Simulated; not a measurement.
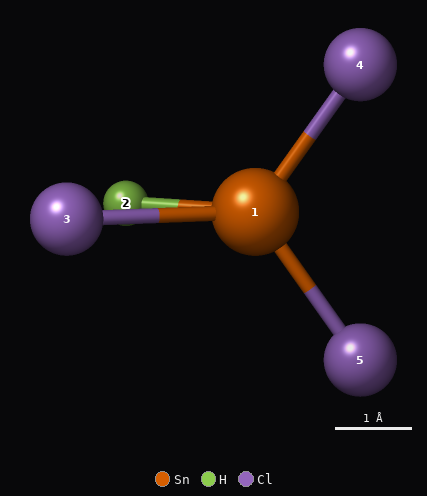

Figure 1. The starting structure (ball-and-stick view, seen on its broad side; atoms are numbered from 1 in the order of the input). Sticks mark near contacts.

**SnHCl₃: geometry relaxation**

The run: geometry relaxation of SnHCl₃. Method and program: RKS PBE-D4/def2-SVPD.

The input holds or restrains some coordinates. It belongs to a series of runs on one base structure; here: pulled along the bonds that form and break, towards end A. Figures and captions count atoms from 1; the log counts them from 0 in places.

## Output
```
The last accepted step is kept in [file] (removed where the run ends without a failure and the disk answers)
Engine: dft, x86_64-unknown-linux-gnu
Functional definition: PBE
  parameter kappa = 0.804
  parameter beta = 0.06672455060314922
  exchange = pbe_x(kappa = kappa, mu = beta*pi^2/3)
  correlation = pbe_c(beta = beta)
1245 factors; their error is unknown
mean field evaluation 1: about -43388.2533 eV, gradient 2.7e1 eV
mean field evaluation 2: about -43378.1155 eV, gradient 6.4e1 eV
mean field evaluation 4: about -43390.2372 eV, gradient 7.1e0 eV
mean field evaluation 8: about -43390.4437 eV, gradient 1.7e-1 eV
mean field evaluation 16: about -43390.4136 eV, gradient 6.7e-5 eV
mean field -43390.41363861 eV, -1594.5682901402 hartree, gradient 5.8e-5 eV, S^2 0.000000; 1 other end points of the search recorded, 0 dependent functions left out
the calculation of the forces begins
reference -43390.41368738 eV, -1594.5682919324 hartree; 37, 37 occupied and 84, 84 virtual orbitals, 1245 factors
relax step   1: F+E_penalty+E_count = -43390.57917531 eV  Δ(F+E_penalty+E_count) = +0.000e0 eV  max|allowed force component| = 1.628e0 eV/Å  E_restraint = 8.61789266 eV  max|allowed force component, restraints' pulls added| = 2.110e1 eV/Å  Δτ_max = 0.0000 Å  (77 SCF iters, accepted)
  distance H 1 - Cl 2 = 1.8668 Å
  distance Sn 0 - H 1 = 1.9399 Å
  distance Sn 0 - Cl 2 = 2.6100 Å
these checks for a lower state are left out or cut short: starts, cluster_reference, orbital_swaps, neighbouring_geometries, increment
1245 factors; their error is unknown
mean field evaluation 32: about -43390.2860 eV, gradient 1.5e1 eV
mean field -43390.76954364 eV, -1594.5813694089 hartree, gradient 1.1e-5 eV, S^2 0.000000; 0 other end points of the search recorded, 0 dependent functions left out
the calculation of the forces begins
reference -43390.76959338 eV, -1594.5813712368 hartree; 37, 37 occupied and 84, 84 virtual orbitals, 1245 factors
relax step   2: F+E_penalty+E_count = -43390.93257066 eV  Δ(F+E_penalty+E_count) = -3.534e-1 eV  max|allowed force component| = 1.184e0 eV/Å  E_restraint = 2.48317089 eV  max|allowed force component, restraints' pulls added| = 1.123e1 eV/Å  Δτ_max = 0.1970 Å  (37 SCF iters, accepted)
  distance H 1 - Cl 2 = 2.2058 Å
  distance Sn 0 - H 1 = 1.8140 Å
  distance Sn 0 - Cl 2 = 2.5757 Å
these checks for a lower state are left out or cut short: starts, cluster_reference, orbital_swaps, neighbouring_geometries, increment
1245 factors; their error is unknown
mean field -43391.31077277 eV, -1594.6012592126 hartree, gradient 1.4e-5 eV, S^2 0.000000; 0 other end points of the search recorded, 0 dependent functions left out
the calculation of the forces begins
reference -43391.31082255 eV, -1594.6012610418 hartree; 37, 37 occupied and 84, 84 virtual orbitals, 1245 factors
relax step   3: F+E_penalty+E_count = -43391.47620697 eV  Δ(F+E_penalty+E_count) = -5.436e-1 eV  max|allowed force component| = 1.132e0 eV/Å  E_restraint = 0.14751871 eV  max|allowed force component, restraints' pulls added| = 2.940e0 eV/Å  Δτ_max = 0.1987 Å  (37 SCF iters, accepted)
  distance H 1 - Cl 2 = 2.5028 Å
  distance Sn 0 - H 1 = 1.7615 Å
  distance Sn 0 - Cl 2 = 2.4797 Å
these checks for a lower state are left out or cut short: starts, cluster_reference, orbital_swaps, neighbouring_geometries, increment
1245 factors; their error is unknown
mean field -43391.74787455 eV, -1594.6173224065 hartree, gradient 1.3e-5 eV, S^2 0.000000; 0 other end points of the search recorded, 0 dependent functions left out
the calculation of the forces begins
reference -43391.74792378 eV, -1594.6173242159 hartree; 37, 37 occupied and 84, 84 virtual orbitals, 1245 factors
relax step   4: F+E_penalty+E_count = -43391.92109259 eV  Δ(F+E_penalty+E_count) = -4.449e-1 eV  max|allowed force component| = 1.003e0 eV/Å  E_restraint = 0.03605518 eV  max|allowed force component, restraints' pulls added| = 9.939e-1 eV/Å  Δτ_max = 0.1946 Å  (35 SCF iters, accepted)
  distance H 1 - Cl 2 = 2.6170 Å
  distance Sn 0 - H 1 = 1.7261 Å
  distance Sn 0 - Cl 2 = 2.4117 Å
these checks for a lower state are left out or cut short: starts, cluster_reference, orbital_swaps, neighbouring_geometries, increment
1245 factors; their error is unknown
mean field evaluation 64: about -43391.7755 eV, gradient 2.2e-5 eV
mean field -43391.77550212 eV, -1594.6183377010 hartree, gradient 2.2e-5 eV, S^2 0.000000; 0 other end points of the search recorded, 0 dependent functions left out
the calculation of the forces begins
reference -43391.77555139 eV, -1594.6183395118 hartree; 37, 37 occupied and 84, 84 virtual orbitals, 1245 factors
relax step   5: F+E_penalty+E_count = -43391.94991612 eV  Δ(F+E_penalty+E_count) = -2.882e-2 eV  max|allowed force component| = 1.012e0 eV/Å  E_restraint = 0.03806207 eV  max|allowed force component, restraints' pulls added| = 2.103e-1 eV/Å  Δτ_max = 0.0744 Å  (29 SCF iters, accepted)
  distance H 1 - Cl 2 = 2.6132 Å
  distance Sn 0 - H 1 = 1.7190 Å
  distance Sn 0 - Cl 2 = 2.3949 Å
these checks for a lower state are left out or cut short: starts, cluster_reference, orbital_swaps, neighbouring_geometries, increment
1245 factors; their error is unknown
mean field -43391.76744536 eV, -1594.6180416206 hartree, gradient 8.5e-6 eV, S^2 0.000000; 0 other end points of the search recorded, 0 dependent functions left out
the calculation of the forces begins
reference -43391.76749462 eV, -1594.6180434309 hartree; 37, 37 occupied and 84, 84 virtual orbitals, 1245 factors
relax step   6: F+E_penalty+E_count = -43391.94323197 eV  Δ(F+E_penalty+E_count) = +6.684e-3 eV  max|allowed force component| = 1.043e0 eV/Å  E_restraint = 0.03132871 eV  max|allowed force component, restraints' pulls added| = 1.578e-1 eV/Å  Δτ_max = 0.0325 Å  (29 SCF iters, accepted)
  distance H 1 - Cl 2 = 2.6095 Å
  distance Sn 0 - H 1 = 1.7249 Å
  distance Sn 0 - Cl 2 = 2.3926 Å
these checks for a lower state are left out or cut short: starts, cluster_reference, orbital_swaps, neighbouring_geometries, increment
1245 factors; their error is unknown
mean field -43391.77144488 eV, -1594.6181886003 hartree, gradient 1.1e-5 eV, S^2 0.000000; 0 other end points of the search recorded, 0 dependent functions left out
the calculation of the forces begins
reference -43391.77149414 eV, -1594.6181904104 hartree; 37, 37 occupied and 84, 84 virtual orbitals, 1245 factors
relax step   7: F+E_penalty+E_count = -43391.94666742 eV  Δ(F+E_penalty+E_count) = -3.435e-3 eV  max|allowed force component| = 1.029e0 eV/Å  E_restraint = 0.03296418 eV  max|allowed force component, restraints' pulls added| = 2.108e-2 eV/Å  Δτ_max = 0.0213 Å  (30 SCF iters, accepted)
  distance H 1 - Cl 2 = 2.6089 Å
  distance Sn 0 - H 1 = 1.7211 Å
  distance Sn 0 - Cl 2 = 2.3920 Å
1245 factors; their error is unknown
mean field evaluation 96: about -43391.7714 eV, gradient 7.8e-4 eV
```

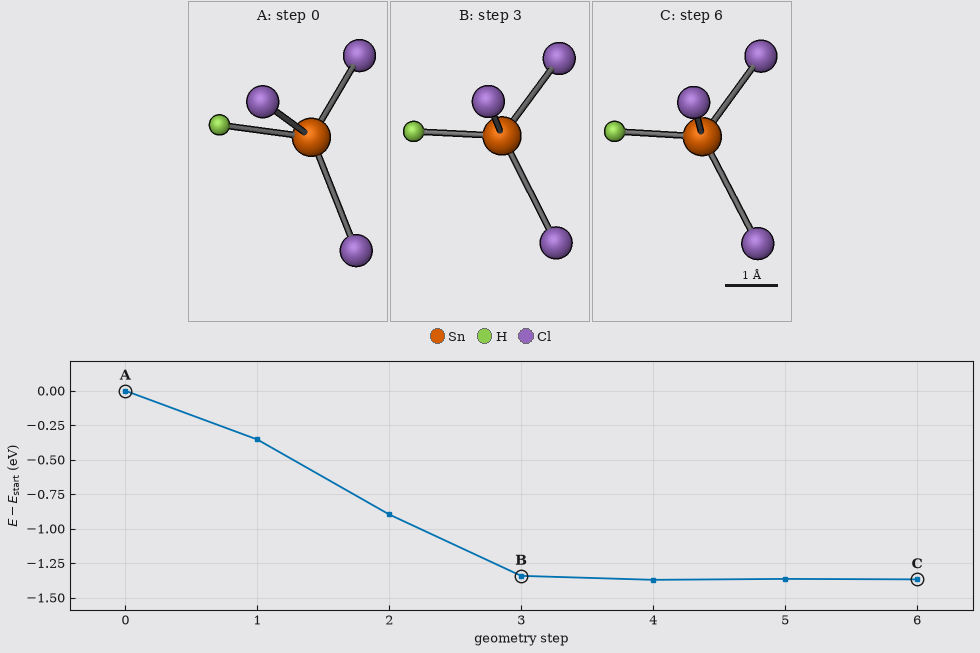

Figure 2. Frames of the restrained relaxation (ball-and-stick view, seen at a tilt) above the curves, on which the letters mark them (the first geometry is step 0 here and step 1 in the log).

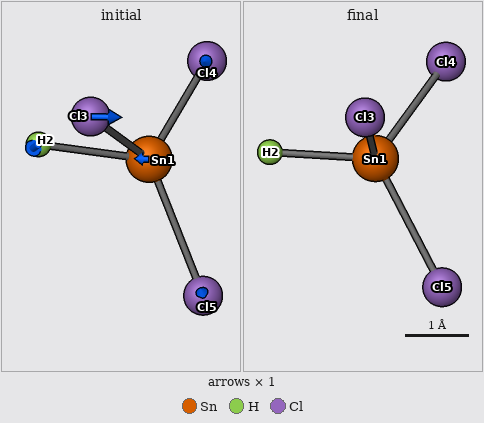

Figure 3. Before (left) and after (right) the restrained relaxation, at one scale (ball-and-stick view, seen at a tilt). The blue arrows give the displacements, at true length. Over 6 geometry steps the energy falls by 1.367 eV. The largest force component goes from 1.6 to 1 eV/Å. The atom that moves furthest after the best rigid fit is Cl3 (0.52 Å). Largest moves by element: Cl 0.52 Å, H 0.49 Å, Sn 0.26 Å. Among the contacts that change: Sn1–H2 1.940 → 1.721 Å, Sn1–Cl3 2.610 → 2.392 Å, Sn1–Cl4 2.408 → 2.354 Å. Among the angles that change: H2–Sn1–Cl3 45.6° → 76.8°, Cl3–Sn1–Cl4 123.0° → 113.5°, Cl4–Sn1–Cl5 109.5° → 106.8°. (Atoms are counted from 1 in the order of the input.)

```
mean field -43391.77144488 eV, -1594.6181886003 hartree, gradient 1.1e-5 eV, S^2 0.000000; 1 other end points of the search recorded, 0 dependent functions left out
the calculation of the forces begins
reference -43391.77149414 eV, -1594.6181904104 hartree; 37, 37 occupied and 84, 84 virtual orbitals, 1245 factors
Total energy: -43391.94671667 eV, -1594.6246297199 hartree
Atom 0 at     0.052228     0.000000     0.249136 Å, force     0.662880     0.000000     0.538477 eV/Å
Atom 1 at     0.468238     0.000000     1.919214 Å, force    -1.029131     0.000000     0.224912 eV/Å
Atom 2 at     2.443974    -0.000000     0.215386 Å, force     0.365320     0.000000    -0.763314 eV/Å
Atom 3 at    -0.901570     1.890151    -0.780768 Å, force     0.000465     0.000934    -0.000037 eV/Å
Atom 4 at    -0.901570    -1.890151    -0.780768 Å, force     0.000465    -0.000934    -0.000037 eV/Å
Dipole moment:    -0.272832    -0.000000     0.310237 e Å
```

## Trajectory as extended XYZ (Å, eV, eV/Å), 7 frames, from step=1 to step=7
```
5
Properties=species:S:1:pos:R:3:forces:R:3 step=1 energy=-43390.57917
Sn    0.0000    0.0000    0.0000   -0.8014   0.0000   1.6284
H     0.9230    0.0000    1.7063   -0.3304   0.0000  -0.8485
Cl    2.5085    0.0000    0.7209    0.7759   0.0000  -0.1076
Cl   -1.1351    1.9666   -0.8025    0.1780   0.0399  -0.3361
Cl   -1.1351   -1.9666   -0.8025    0.1780  -0.0399  -0.3361
5
Properties=species:S:1:pos:R:3:forces:R:3 step=2 energy=-43390.93257
Sn    0.0771    0.0000    0.0763   -0.1263   0.0000   1.0776
H     0.7354    0.0000    1.7666   -1.1844   0.0000  -0.3608
Cl    2.6011    0.0000    0.5897    0.0326   0.0000  -1.0025
Cl   -1.1261    1.9604   -0.8052    0.6390  -0.7108   0.1429
Cl   -1.1261   -1.9604   -0.8052    0.6390   0.7108   0.1429
5
Properties=species:S:1:pos:R:3:forces:R:3 step=3 energy=-43391.47621
Sn    0.1591    0.0000    0.1262   -0.1683   0.0000   0.6632
H     0.5521    0.0000    1.8433   -1.1319   0.0000  -0.1677
Cl    2.6198    0.0000    0.4330   -0.1373   0.0000  -1.0401
Cl   -1.0849    1.9134   -0.7902    0.7187  -0.7627   0.2723
Cl   -1.0849   -1.9134   -0.7902    0.7187   0.7627   0.2723
5
Properties=species:S:1:pos:R:3:forces:R:3 step=4 energy=-43391.92109
Sn    0.1036    0.0000    0.2116    0.5764   0.0000   0.6995
H     0.4670    0.0000    1.8990   -1.0031   0.0000   0.1296
Cl    2.5145    0.0000    0.2693    0.1591   0.0000  -0.8281
Cl   -0.9619    1.8597   -0.7789    0.1338  -0.0143  -0.0005
Cl   -0.9619   -1.8597   -0.7789    0.1338   0.0143  -0.0005
5
Properties=species:S:1:pos:R:3:forces:R:3 step=5 energy=-43391.94992
Sn    0.0616    0.0000    0.2382    0.5921   0.0000   0.4958
H     0.4610    0.0000    1.9102   -1.0117   0.0000   0.2426
Cl    2.4564    0.0000    0.2228    0.3260   0.0000  -0.7740
Cl   -0.9088    1.8989   -0.7745    0.0468  -0.0725   0.0178
Cl   -0.9088   -1.8989   -0.7745    0.0468   0.0725   0.0178
5
Properties=species:S:1:pos:R:3:forces:R:3 step=6 energy=-43391.94323
Sn    0.0475    0.0000    0.2654    0.7007   0.0000   0.5076
H     0.4804    0.0000    1.9351   -1.0432   0.0000   0.1844
Cl    2.4395    0.0000    0.2113    0.3512   0.0000  -0.7447
Cl   -0.9031    1.8743   -0.7948   -0.0044   0.0272   0.0263
Cl   -0.9031   -1.8743   -0.7948   -0.0044  -0.0272   0.0263
5
Properties=species:S:1:pos:R:3:forces:R:3 step=7 energy=-43391.94667
Sn    0.0522    0.0000    0.2491    0.6629   0.0000   0.5385
H     0.4682    0.0000    1.9192   -1.0291   0.0000   0.2249
Cl    2.4440    0.0000    0.2154    0.3653   0.0000  -0.7633
Cl   -0.9016    1.8902   -0.7808    0.0005   0.0009   0.0000
Cl   -0.9016   -1.8902   -0.7808    0.0005  -0.0009   0.0000
```

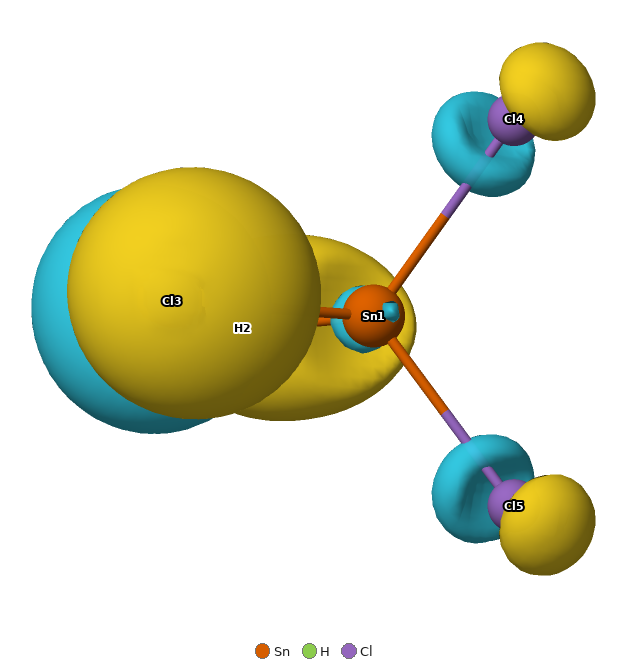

Figure 4. The HOMO at ±0.1 Å⁻³ᐟ² (yellow and cyan are the two phases), seen face on. Its energy is −7.61 eV.

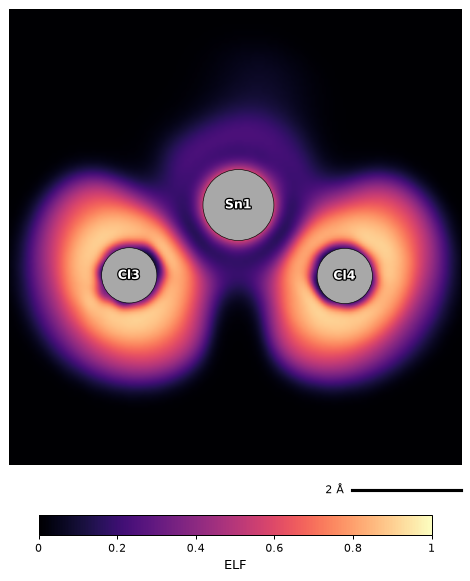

Figure 5. Electron localisation function on the plane of atoms Cl3, Sn1 and Cl4. Grey discs, where drawn, cover atomic cores. Sn–Cl (2.35 Å): the ELF peaks at about 0.80 in the valence shell of Cl, 0.8 Å from its nucleus, and drops to about 0.15 between the two atoms.

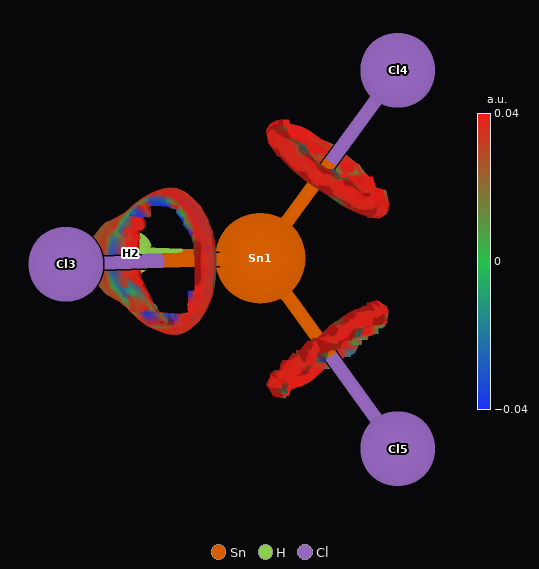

Figure 6. Non-covalent interaction (NCI) plot: the surface where the reduced density gradient is 0.5, for densities under 0.05 a.u., coloured by sign(λ₂)ρ; seen face on.

The run was set up as follows.

## Input file
```yaml
crystal:
  periodic: [false, false, false]
  atoms:
    - { symbol: Sn, position_ang: [0.0, 0.0, 0.0] }
    - { symbol: H, position_ang: [0.923, 0.0, 1.7063] }
    - { symbol: Cl, position_ang: [2.5085, 0.0, 0.7209] }
    - { symbol: Cl, position_ang: [-1.1351, 1.9666, -0.8025] }
    - { symbol: Cl, position_ang: [-1.1351, -1.9666, -0.8025] }
basis:
  gaussian: { orbitals: def2-SVPD }
hamiltonian:
  xc: pbe
  dispersion: d4
relax:
  f_tol: 0.15
  max_steps: 25
  restrain:
    - { distance: [1, 2], at: 2.57, k: 30.0 }
    - { distance: [0, 1], at: 1.74, k: 30.0 }
    - { distance: [0, 2], at: 2.41, k: 30.0 }
output:
  orbitals: {}
```

Run as:
```bash
dft run input.yaml --threads 4 --pin off --max-ram 5120MiB --backend cpu --events-out ev --progress --plain --runs-dir out
```

## Summary

```json
{"quantity": "outcome", "value": "converged under the restraints of the input"}
{"quantity": "total energy", "value": "−43391.9467 eV"}
{"quantity": "mean-field energy", "value": "−43391.7715 eV"}
{"quantity": "largest force (length of the vector) at the end, held atoms and coordinates included", "value": "1.053 eV/Å"}
{"quantity": "hardware", "value": "4 threads of Intel Xeon (Sapphire Rapids), 32 GiB of memory available, shared host"}
{"quantity": "wall time", "value": "7.7 s (CPU time 27 s)"}
{"quantity": "peak memory", "value": "0.2 GiB"}
```
